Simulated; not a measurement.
## B on Ti(0001): change of the work function

Aim: the work function of Ti(0001) at several coverages of B (fcc site), and the dipole that each adsorbate carries.

Method: plane-wave DFT, PBE, built-in PAW.

## Step 1: The starting structure

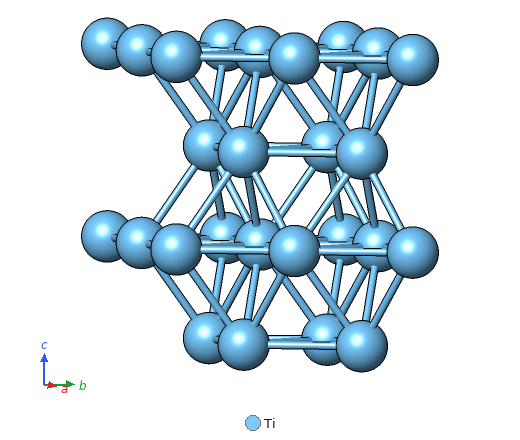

The cell as given, from the side, with the c axis up (titanium blue). 2×2×1 cells are drawn. Some periodic images of atoms are drawn too.

The cell holds 4 atoms: 4 Ti. Cell: a = 2.950 Å, b = 2.950 Å, c = 25.027 Å, α = 90.0°, β = 90.0°, γ = 60.0°. Vacuum lies along c.

## Step 2: The clean slab

The bare slab comes first, as the zero from which every change is counted. The two lowest layers are held at bulk places and the upper ones relax. The dipole correction removes the false field that a one-sided slab makes across the periodic vacuum, so each face gets a flat vacuum level of its own.

Input file input.yaml:

```yaml
crystal:
  lattice:
    - [2.95, 0.0, 0.0]
    - [1.475, 2.5547749412, 0.0]
    - [0.0, 0.0, 25.0269]
  atoms:
    - { symbol: Ti, position: [0.6666666667, 0.6666666667, 0.3596130564] }
    - { symbol: Ti, position: [0.0, 0.0, 0.4532043521] }
    - { symbol: Ti, position: [0.6666666667, 0.6666666667, 0.5467956479] }
    - { symbol: Ti, position: [0.0, 0.0, 0.6403869436] }
kpoints:
  mp_grid: { grid: [12, 12, 1] }
hamiltonian:
  xc: pbe
scf:
  occupations: { method: fermi_dirac, width: 0.1 }
  convergence: { dr2_threshold: 1.0e-08 }
efield:
  axis: 3
  dipole_correction: true
  ramp_position: 0.97
  ramp_width: 0.06
relax:
  f_tol: 0.02
  max_steps: 60
  constraints: [{ sites: [0, 1] }]
output:
  write_potential: true
  write_density: true
  volumetric_format: npy
```

The run is started by

```
dft run input.yaml --threads 4 --pin off --max-ram 16384MiB --backend cpu --events-out ev --progress --plain --runs-dir out
```

Numbers of over 12 decimals in the logs are rounded to 6 here.

The program printed:

```text
Engine: dft, aarch64-unknown-linux-gnu
Pseudopotentials: kind: paw
Pseudopotential: Ti, paw, valence charge 12, recommended cutoff 420 eV (normal), Ti.paw
Functional definition: PBE
  parameter kappa = 0.804
  parameter beta = 0.066725
  exchange = pbe_x(kappa = kappa, mu = beta*pi^2/3)
  correlation = pbe_c(beta = beta)
Crystal: 4 atoms, lattice volume = 188.617 Å³
Basis set: ecut = 420 eV, 3611 PW (Γ), exchange–correlation on 40×40×360 points (8 copies of the dense FFT grid, shifted against one another)
Bands: 29, of which v1, the nominal top of the filled ones, is band 24 counted from 1 (23 counted from 0)
Symmetry: 6 space group operations
k-points: 19 of 144 (time reversal used)
Non-local potential: Ti, projectors of the file, l = 0: 3, l = 1: 2, l = 2: 3, l = 3: 1
PAW form: soft (Blöchl's): semilocal exchange-correlation on the pseudo side does not see the compensation charge
PAW one-centre angular grid: Ti, 590 points (default); XC on 64 Gauss nodes
Initial density: superposition of atomic densities (neutral atoms: chi_scale 0, normalization atom), corrected by the library's trained network
Initial wavefunctions: pseudopotential atomic-orbital guess
Functional: x = pbe(κ = 0.804, μ = 0.219515), c = pbe(β = 0.066725)
SCF iter   1: F=—  HF=-9996.827743 eV  |F-HF|=—  |Δ(HF+E_count)|=         —  Δρ=6.22e-3  dr2=3.89e-1  ethr=1.77e-3  p=0.000 e·Å  D=5.72e-14 V/Å  ΔV_dip=-0.00 eV  dr2_dipole=9.47e-6  V_vac-E_F(+/−)=4.09/4.09 eV  ⟨swp⟩=7.0  Hψ=5629  notcnv=0
efield: sawtooth ramp at fractional position 0.9700 (set: `efield.ramp_position`, or a place that a band, a saddle search or an elastic batch's reference lends), width 0.0600; the density the first Hamiltonian is built on has a dipole p = 0.000 e·Å; the dipole correction subtracts the counter field D = 5.72e-14 V/Å, which shifts the + side's vacuum level by -0.00 eV against the − side's; the planar-averaged density in the ramp window peaks in size at 3.0e-5 e/Å³
automatic band count: the SCF goes on with 34 bands, as 29 were too few: the levels above may hold too much charge
preconditioner: auto → LDOS  [metal: Δε(μ)=0.033 eV  Ē_g=2.762 eV  σ=0.100 eV  W_gap=0.08  n_scr=16 (ndim 8)  ℏωp=10.8 eV  f_vac=0.550  D(μ)=8.41/eV (n_scr^D=88)  β→1.0]
SCF iter   2: F=—  HF=-9996.820566 eV  |F-HF|=—  |Δ(HF+E_count)|=   7.18e-3  Δρ=2.07e-3  dr2=1.66e-2  ethr=8.11e-4  p=-0.000 e·Å  D=-3.83e-5 V/Å  ΔV_dip=0.00 eV  dr2_dipole=2.48e-6  V_vac-E_F(+/−)=4.36/4.36 eV  ⟨swp⟩=1.9  Hψ=850  notcnv=0
SCF iter   3: F=—  HF=-9996.820324 eV  |F-HF|=—  |Δ(HF+E_count)|=   2.43e-4  Δρ=7.15e-4  dr2=2.59e-3  ethr=3.45e-5  p=-0.000 e·Å  D=-4.47e-5 V/Å  ΔV_dip=0.00 eV  dr2_dipole=9.85e-8  V_vac-E_F(+/−)=4.36/4.36 eV  ⟨swp⟩=2.1  Hψ=828  notcnv=0
SCF iter   4: F=—  HF=-9996.820197 eV  |F-HF|=—  |Δ(HF+E_count)|=   1.27e-4  Δρ=1.83e-4  dr2=7.43e-5  ethr=5.40e-6  p=-0.000 e·Å  D=-7.22e-6 V/Å  ΔV_dip=0.00 eV  dr2_dipole=6.13e-7  V_vac-E_F(+/−)=4.39/4.39 eV  ⟨swp⟩=2.0  Hψ=788  notcnv=0
SCF iter   5: F=—  HF=-9996.820294 eV  |F-HF|=—  |Δ(HF+E_count)|=   9.74e-5  Δρ=1.05e-4  dr2=4.27e-5  ethr=1.55e-7  p=-0.000 e·Å  D=-6.02e-6 V/Å  ΔV_dip=0.00 eV  dr2_dipole=2.14e-9  V_vac-E_F(+/−)=4.40/4.40 eV  ⟨swp⟩=3.4  Hψ=1271  notcnv=0
SCF iter   6: F=—  HF=-9996.820299 eV  |F-HF|=—  |Δ(HF+E_count)|=   5.17e-6  Δρ=3.45e-5  dr2=6.91e-6  ethr=8.90e-8  p=0.000 e·Å  D=5.34e-6 V/Å  ΔV_dip=-0.00 eV  dr2_dipole=4.49e-12  V_vac-E_F(+/−)=4.41/4.41 eV  ⟨swp⟩=2.2  Hψ=859  notcnv=0
SCF iter   7: F=—  HF=-9996.820326 eV  |F-HF|=—  |Δ(HF+E_count)|=   2.63e-5  Δρ=9.73e-6  dr2=2.31e-7  ethr=1.44e-8  p=0.000 e·Å  D=4.34e-6 V/Å  ΔV_dip=-0.00 eV  dr2_dipole=2.61e-10  V_vac-E_F(+/−)=4.41/4.41 eV  ⟨swp⟩=1.5  Hψ=670  notcnv=0
SCF iter   8: F=—  HF=-9996.820326 eV  |F-HF|=—  |Δ(HF+E_count)|=   3.11e-7  Δρ=4.96e-6  dr2=7.05e-8  ethr=4.82e-10  p=0.000 e·Å  D=3.41e-6 V/Å  ΔV_dip=-0.00 eV  dr2_dipole=1.15e-11  V_vac-E_F(+/−)=4.41/4.41 eV  ⟨swp⟩=3.0  Hψ=1249  notcnv=0
SCF iter   9: F=-9996.820326 eV  HF=-9996.820326 eV  |F-HF|=4.66e-9  |Δ(HF+E_count)|=   1.10e-8  Δρ=1.31e-6  dr2=3.16e-9  ethr=2.08e-11  p=0.000 e·Å  D=1.86e-6 V/Å  ΔV_dip=-0.00 eV  dr2_dipole=2.64e-11  V_vac-E_F(+/−)=4.41/4.41 eV  ⟨swp⟩=7.9  Hψ=4145  notcnv=0
SCF 1 converged in 9 iterations: F = -9996.820326 eV  dr2 = 3.16e-9
  greatest PAW one-centre occupation: 0.999 electrons in one spin orbital (limit 2), on the Ti atom at site 2 (counted from 0), in its partial waves of l = 0
relax step   1: F+E_penalty+E_count = -9996.82032589 eV  Δ(F+E_penalty+E_count) = +0.000e0 eV  max|allowed force component| = 6.136e-1 eV/Å  Δτ_max = 0.0000 Å  (9 SCF iters, accepted)
Bands: 34, of which v1, the nominal top of the filled ones, is band 24 counted from 1 (23 counted from 0)
Initial density: handed on by an earlier stage of this run
Initial wavefunctions: those handed on with the density
SCF iter   1: F=—  HF=-9997.020719 eV  |F-HF|=—  |Δ(HF+E_count)|=         —  Δρ=1.54e-2  dr2=3.23e0  ethr=3.10e-3  p=0.000 e·Å  D=6.90e-7 V/Å  ΔV_dip=-0.00 eV  dr2_dipole=2.03e-1  V_vac-E_F(+/−)=4.45/4.45 eV  ⟨swp⟩=4.8  Hψ=1854  notcnv=0
efield: sawtooth ramp at fractional position 0.9700 (set: `efield.ramp_position`, or a place that a band, a saddle search or an elastic batch's reference lends), width 0.0600; the density the first Hamiltonian is built on has a dipole p = 0.000 e·Å; the dipole correction subtracts the counter field D = 6.90e-7 V/Å, which shifts the + side's vacuum level by -0.00 eV against the − side's; the planar-averaged density in the ramp window peaks in size at 8.7e-6 e/Å³
preconditioner: auto → LDOS  [metal: Δε(μ)=0.006 eV  Ē_g=2.864 eV  σ=0.100 eV  W_gap=0.02  n_scr=16 (ndim 8)  ℏωp=10.8 eV  f_vac=0.560  D(μ)=7.32/eV (n_scr^D=62)  β→1.0]
SCF iter   2: F=—  HF=-9996.896701 eV  |F-HF|=—  |Δ(HF+E_count)|=   1.24e-1  Δρ=7.26e-3  dr2=5.18e-1  ethr=3.10e-3  p=0.018 e·Å  D=1.74e-2 V/Å  ΔV_dip=-0.44 eV  dr2_dipole=8.81e-2  V_vac-E_F(+/−)=4.00/4.43 eV  ⟨swp⟩=2.1  Hψ=1128  notcnv=0
SCF iter   3: F=—  HF=-9996.864918 eV  |F-HF|=—  |Δ(HF+E_count)|=   3.18e-2  Δρ=2.42e-3  dr2=6.44e-2  ethr=1.08e-3  p=0.007 e·Å  D=6.93e-3 V/Å  ΔV_dip=-0.17 eV  dr2_dipole=1.04e-2  V_vac-E_F(+/−)=4.26/4.43 eV  ⟨swp⟩=2.1  Hψ=988  notcnv=0
SCF iter   4: F=—  HF=-9996.859779 eV  |F-HF|=—  |Δ(HF+E_count)|=   5.14e-3  Δρ=9.85e-4  dr2=8.07e-3  ethr=1.34e-4  p=0.007 e·Å  D=6.69e-3 V/Å  ΔV_dip=-0.17 eV  dr2_dipole=2.47e-3  V_vac-E_F(+/−)=4.26/4.43 eV  ⟨swp⟩=2.1  Hψ=974  notcnv=0
SCF iter   5: F=—  HF=-9996.859571 eV  |F-HF|=—  |Δ(HF+E_count)|=   2.08e-4  Δρ=1.72e-4  dr2=9.56e-5  ethr=1.68e-5  p=0.006 e·Å  D=5.68e-3 V/Å  ΔV_dip=-0.14 eV  dr2_dipole=1.68e-5  V_vac-E_F(+/−)=4.29/4.43 eV  ⟨swp⟩=1.9  Hψ=759  notcnv=0
SCF iter   6: F=—  HF=-9996.859598 eV  |F-HF|=—  |Δ(HF+E_count)|=   2.75e-5  Δρ=9.00e-5  dr2=6.59e-5  ethr=1.99e-7  p=0.005 e·Å  D=5.13e-3 V/Å  ΔV_dip=-0.13 eV  dr2_dipole=5.10e-6  V_vac-E_F(+/−)=4.30/4.43 eV  ⟨swp⟩=2.3  Hψ=888  notcnv=0
SCF iter   7: F=—  HF=-9996.859606 eV  |F-HF|=—  |Δ(HF+E_count)|=   8.13e-6  Δρ=5.04e-5  dr2=8.15e-6  ethr=1.37e-7  p=0.005 e·Å  D=4.68e-3 V/Å  ΔV_dip=-0.12 eV  dr2_dipole=1.85e-6  V_vac-E_F(+/−)=4.31/4.43 eV  ⟨swp⟩=1.7  Hψ=678  notcnv=0
SCF iter   8: F=—  HF=-9996.859637 eV  |F-HF|=—  |Δ(HF+E_count)|=   3.11e-5  Δρ=1.65e-5  dr2=1.25e-6  ethr=1.70e-8  p=0.005 e·Å  D=4.37e-3 V/Å  ΔV_dip=-0.11 eV  dr2_dipole=3.61e-8  V_vac-E_F(+/−)=4.32/4.43 eV  ⟨swp⟩=2.5  Hψ=1020  notcnv=0
SCF iter   9: F=—  HF=-9996.859637 eV  |F-HF|=—  |Δ(HF+E_count)|=   1.30e-7  Δρ=6.35e-6  dr2=1.45e-7  ethr=2.60e-9  p=0.004 e·Å  D=4.27e-3 V/Å  ΔV_dip=-0.11 eV  dr2_dipole=6.59e-9  V_vac-E_F(+/−)=4.32/4.43 eV  ⟨swp⟩=2.1  Hψ=814  notcnv=0
SCF iter  10: F=—  HF=-9996.859637 eV  |F-HF|=—  |Δ(HF+E_count)|=   2.23e-8  Δρ=1.77e-6  dr2=1.75e-8  ethr=3.01e-10  p=0.004 e·Å  D=4.25e-3 V/Å  ΔV_dip=-0.11 eV  dr2_dipole=1.63e-9  V_vac-E_F(+/−)=4.32/4.43 eV  ⟨swp⟩=2.6  Hψ=940  notcnv=0
SCF iter  11: F=-9996.859637 eV  HF=-9996.859637 eV  |F-HF|=8.57e-10  |Δ(HF+E_count)|=   7.38e-9  Δρ=6.03e-7  dr2=2.44e-9  ethr=2.08e-11  p=0.004 e·Å  D=4.24e-3 V/Å  ΔV_dip=-0.11 eV  dr2_dipole=4.98e-10  V_vac-E_F(+/−)=4.32/4.43 eV  ⟨swp⟩=9.3  Hψ=3722  notcnv=0
SCF 2 converged in 11 iterations: F = -9996.859637 eV  dr2 = 2.44e-9
  greatest PAW one-centre occupation: 0.999 electrons in one spin orbital (limit 2), on the Ti atom at site 1 (counted from 0), in its partial waves of l = 0
relax step   2: F+E_penalty+E_count = -9996.85963747 eV  Δ(F+E_penalty+E_count) = -3.931e-2 eV  max|allowed force component| = 4.318e-1 eV/Å  Δτ_max = 0.1956 Å  (11 SCF iters, accepted)
iter 1 solved again at ethr=1.59e-3 eV; its pass at ethr=3.10e-3 eV (dr2=7.66e-1 eV) is discarded
SCF iter   1: F=—  HF=-9996.908496 eV  |F-HF|=—  |Δ(HF+E_count)|=         —  Δρ=7.69e-3  dr2=8.62e-1  ethr=1.59e-3  p=0.004 e·Å  D=4.24e-3 V/Å  ΔV_dip=-0.11 eV  dr2_dipole=4.10e-2  V_vac-E_F(+/−)=4.31/4.42 eV  ⟨swp⟩=1.0  Hψ=2302  notcnv=0
efield: sawtooth ramp at fractional position 0.9700 (set: `efield.ramp_position`, or a place that a band, a saddle search or an elastic batch's reference lends), width 0.0600; the density the first Hamiltonian is built on has a dipole p = 0.004 e·Å; the dipole correction subtracts the counter field D = 4.24e-3 V/Å, which shifts the + side's vacuum level by -0.11 eV against the − side's; the planar-averaged density in the ramp window peaks in size at 7.3e-6 e/Å³
preconditioner: auto → LDOS  [metal: Δε(μ)=0.012 eV  Ē_g=2.791 eV  σ=0.100 eV  W_gap=0.03  n_scr=16 (ndim 8)  ℏωp=10.8 eV  f_vac=0.555  D(μ)=7.84/eV (n_scr^D=74)  β→1.0]
SCF iter   2: F=—  HF=-9996.881424 eV  |F-HF|=—  |Δ(HF+E_count)|=   2.71e-2  Δρ=3.90e-3  dr2=1.36e-1  ethr=1.59e-3  p=-0.001 e·Å  D=-1.03e-3 V/Å  ΔV_dip=0.03 eV  dr2_dipole=2.98e-5  V_vac-E_F(+/−)=4.46/4.44 eV  ⟨swp⟩=2.1  Hψ=803  notcnv=0
SCF iter   3: F=—  HF=-9996.876836 eV  |F-HF|=—  |Δ(HF+E_count)|=   4.59e-3  Δρ=1.02e-3  dr2=7.96e-3  ethr=2.84e-4  p=0.001 e·Å  D=1.33e-3 V/Å  ΔV_dip=-0.03 eV  dr2_dipole=4.47e-4  V_vac-E_F(+/−)=4.39/4.43 eV  ⟨swp⟩=2.0  Hψ=893  notcnv=0
SCF iter   4: F=—  HF=-9996.876294 eV  |F-HF|=—  |Δ(HF+E_count)|=   5.42e-4  Δρ=2.15e-4  dr2=1.88e-4  ethr=1.66e-5  p=0.001 e·Å  D=1.32e-3 V/Å  ΔV_dip=-0.03 eV  dr2_dipole=4.33e-5  V_vac-E_F(+/−)=4.39/4.43 eV  ⟨swp⟩=2.0  Hψ=779  notcnv=0
SCF iter   5: F=—  HF=-9996.876314 eV  |F-HF|=—  |Δ(HF+E_count)|=   2.03e-5  Δρ=8.59e-5  dr2=4.19e-5  ethr=3.92e-7  p=0.002 e·Å  D=1.54e-3 V/Å  ΔV_dip=-0.04 eV  dr2_dipole=6.00e-6  V_vac-E_F(+/−)=4.39/4.42 eV  ⟨swp⟩=2.3  Hψ=962  notcnv=0
SCF iter   6: F=—  HF=-9996.876353 eV  |F-HF|=—  |Δ(HF+E_count)|=   3.85e-5  Δρ=3.19e-5  dr2=6.27e-6  ethr=8.73e-8  p=0.002 e·Å  D=1.75e-3 V/Å  ΔV_dip=-0.04 eV  dr2_dipole=2.46e-7  V_vac-E_F(+/−)=4.38/4.42 eV  ⟨swp⟩=2.0  Hψ=789  notcnv=0
SCF iter   7: F=—  HF=-9996.876383 eV  |F-HF|=—  |Δ(HF+E_count)|=   3.04e-5  Δρ=1.32e-5  dr2=9.85e-7  ethr=1.31e-8  p=0.002 e·Å  D=1.88e-3 V/Å  ΔV_dip=-0.05 eV  dr2_dipole=1.33e-7  V_vac-E_F(+/−)=4.38/4.42 eV  ⟨swp⟩=2.1  Hψ=797  notcnv=0
SCF iter   8: F=—  HF=-9996.876384 eV  |F-HF|=—  |Δ(HF+E_count)|=   1.86e-7  Δρ=5.15e-6  dr2=2.26e-7  ethr=2.05e-9  p=0.002 e·Å  D=1.96e-3 V/Å  ΔV_dip=-0.05 eV  dr2_dipole=1.79e-8  V_vac-E_F(+/−)=4.37/4.42 eV  ⟨swp⟩=2.1  Hψ=829  notcnv=0
SCF iter   9: F=-9996.876384 eV  HF=-9996.876384 eV  |F-HF|=5.95e-9  |Δ(HF+E_count)|=   1.34e-8  Δρ=1.63e-6  dr2=7.68e-9  ethr=2.08e-11  p=0.002 e·Å  D=1.99e-3 V/Å  ΔV_dip=-0.05 eV  dr2_dipole=3.83e-10  V_vac-E_F(+/−)=4.37/4.42 eV  ⟨swp⟩=8.6  Hψ=4536  notcnv=0
SCF 3 converged in 9 iterations: F = -9996.876384 eV  dr2 = 7.68e-9
relax step   3: F+E_penalty+E_count = -9996.87638356 eV  Δ(F+E_penalty+E_count) = -1.675e-2 eV  max|allowed force component| = 1.190e-2 eV/Å  Δτ_max = 0.0899 Å  (9 SCF iters, accepted)
NSCF: frozen V_eff on 19 k-points
the band table was solved once a step of the walk had ended and its energy, with any forces and stress, was formed, with the checks that follow a solve (2893 applications of the Hamiltonian). They found nothing against the state; the energy, forces and stress were not computed again (output.eigenvalues in the input reference)
WARN: The input density's exchange-correlation potential varies sharply where the density is thin. Do not read a vacuum level from v_tot or v_xc, or from such a field of the output density. On a cell that repeats whose density bears no net charge and no dipole along the vacuum's axis use v_es (v_loc + v_h of the components); under efield.dipole_correction with no amplitude use v_es + v_field, which holds any external [...]
SCF converged after 9 iterations
Free energy (F): -9996.876384 eV
Harris-Foulkes:  -9996.876384 eV  (|F-HF|=5.95e-9)
Internal energy: -9996.623465 eV  (E = F + TS)
E sigma→0 (E₀):  -9996.749924 eV
Entropy (-TS):   -0.252919 eV (-63.230 meV/atom)
Fermi energy:    2.290332 eV
Dipole field:    D = 0.002018 V/Å  (p = 0.002104 e·Å, saw-weighted, corrected)
Work function:   Φ+ = 4.3729 eV   Φ− = 4.4234 eV
Levels:          The Fermi level and band energies are counted from a zero that moves with the ramp; work functions are not
--- Per-component energies (eV) ---
  E_band       = -1160.708086
  E_kinetic    = 1085.706683
  E_local      = -50168.131695  (includes V_loc(G=0)·N_el)
  E_nonlocal   = 34.277157
  E_hartree    = 24527.751569
  E_xc         = -386.964372
  E_vxc        = -483.802244  (∫ρ·V_xc dr)
  E_paw        = -4190.770097  (= ΣΔE_a)
  E_vpaw       = -684.249600  (= ΣTr[D̂ρ^β])
  E_aug_tail   = 0.000492  (compensation charges beyond the density's cutoff)
  E_efield     = 0.000002  (sawtooth field / dipole correction)
  E_vefield    = 0.000915  (∫n·V_field dr)
  E_ewald      = 19101.506797
  E_smearing   = -0.252919  (= −TS)
  E_closure    = -0.000000  (closes the sum)
  Σ components = -9996.876384   (vs F -9996.876384, Δ=0.00e0)
--- Forces (eV/Å), atoms counted from 1 ---
  atom   1  Ti     0.00000000     0.00000000     0.60717096
  atom   2  Ti     0.00000000    -0.00000000    -0.58698495
  atom   3  Ti     0.00000000     0.00000000    -0.00824482
  atom   4  Ti    -0.00000000    -0.00000000    -0.01190260
  max |Σ_I F_I| component: 3.86e-5 eV/Å
--- Band table (eV; the first three rows and the last of 19) ---
  k-point 0: bands = [... 20 lower, 2.0512, 2.2819, 2.7160, 2.7943, 2.9364, 2.9364, 3.0094, 3.0094, ... 6 higher]
  k-point 1: bands = [... 20 lower, 1.9894, 2.2496, 2.5399, 2.6448, 2.8456, 2.9373, 3.0405, 3.0898, ... 6 higher]
  k-point 2: bands = [... 20 lower, 1.7486, 2.0197, 2.1514, 2.4575, 2.5617, 2.7274, 3.0024, 3.2370, ... 6 higher]
  k-point 18: bands = [... 20 lower, 1.1279, 1.5089, 1.5929, 2.2386, 2.2466, 2.3803, 2.4174, 2.5706, ... 6 higher]
--- Relaxed structure (3 steps of the walk, 3 accepted, 0 SCFs on fresh bases) ---
  F+E_penalty+E_count = -9996.87638356 eV   max|allowed force component| = 1.190e-2 eV/Å
  atoms:
    - { symbol: Ti, position: [0.666667, 0.666667, 0.3596130564] }
    - { symbol: Ti, position: [0.0, 0.0, 0.4532043521] }
    - { symbol: Ti, position: [0.666667, 0.666667, 0.549513] }
    - { symbol: Ti, position: [0, 0, 0.636167] }
```

The job ended after 9.7 s (4 threads of Arm Neoverse V1, shared host; peak memory 0.51 GiB; 37 s of CPU time).

Relaxation path:

| step | energy less that of the first step (eV) | largest force component (eV/Å) |
| --- | --- | --- |
| 1 | 0.0000 | 0.6136 |
| 2 | -0.0393 | 0.4318 |
| 3 | -0.0561 | 0.0119 |

The run keeps the 6 symmetry operations that it works with, so distortions that break them were not tested.

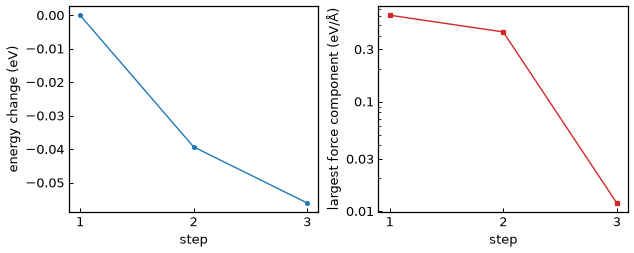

Energy and largest force along the relaxation.

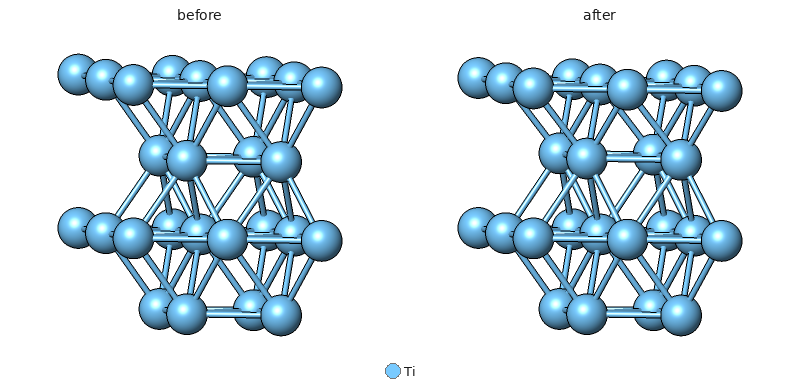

The structure before and after the relaxation, drawn at the same scale.

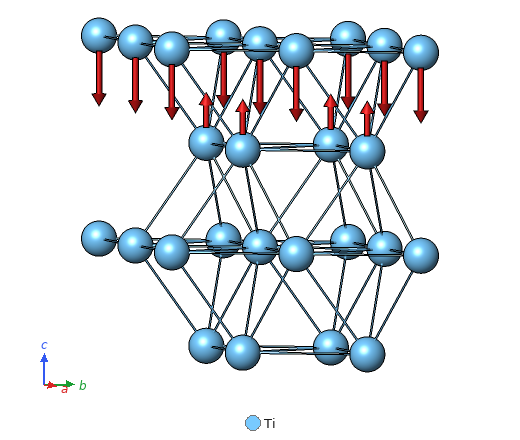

Displacements in the relaxation, exaggerated; the longest in the cell stands for 0.11 Å. 2×2×1 cells are drawn. Some periodic images of atoms are drawn too.

The atoms that moved most (Å):

| atom | dx | dy | dz | length |
| --- | --- | --- | --- | --- |
| Ti4 | 0.000 | 0.000 | -0.106 | 0.106 |
| Ti3 | 0.000 | 0.000 | 0.068 | 0.068 |

Numbers from this step:

* energy at zero smearing: -9996.7499 eV
* work function, upper face: 4.373 eV
* work function, lower face: 4.423 eV
* dipole along the normal: 0.002104 e·Å
* step between the vacuum levels: -0.05051 eV

Running mean over 2.342 Å of the planar mean; the ramp of the sawtooth is left out. Electron's electrostatic potential energy less the Fermi level against z:

| z (Å) | electron's electrostatic potential energy less the Fermi level (eV) |
| --- | --- |
| 4 | 4.42 |
| 5 | 4.40 |
| 6 | 4.24 |
| 7 | 2.89 |
| 8 | -3.13 |
| 9 | -6.74 |
| 10 | -6.59 |
| 11 | -6.58 |
| 12 | -6.38 |
| 13 | -6.32 |
| 14 | -6.94 |
| 15 | -7.68 |
| 16 | -6.81 |
| 17 | -2.61 |
| 18 | 3.07 |
| 19 | 4.22 |
| 20 | 4.36 |
| 21 | 4.37 |

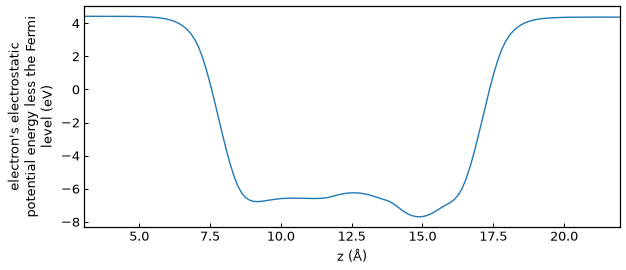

Electron's electrostatic potential energy less the Fermi level, plotted against z.

The relaxation took 3 steps and lowered the energy by 0.056 eV; the largest force on the free atoms ends at 0.012 eV/Å.

The work function of the upper face is 4.37 eV.

(Part 1 of 4 ends here.)

[Logs are printed without paths, hosts, clocks, repeated set-up lines and the standing remarks that a program may print on its own settings, such as how far it seeks lower states.]

[Hosts, paths, dates, database ids (printed as entryN), source tags and the programs' standing remarks are cut or masked in the printed files.]

[Maps of the electrostatic potential energy from the program leave out the sawtooth potential of an applied field or a dipole correction, so their vacuum need not be flat; planar profiles and work functions include it.]
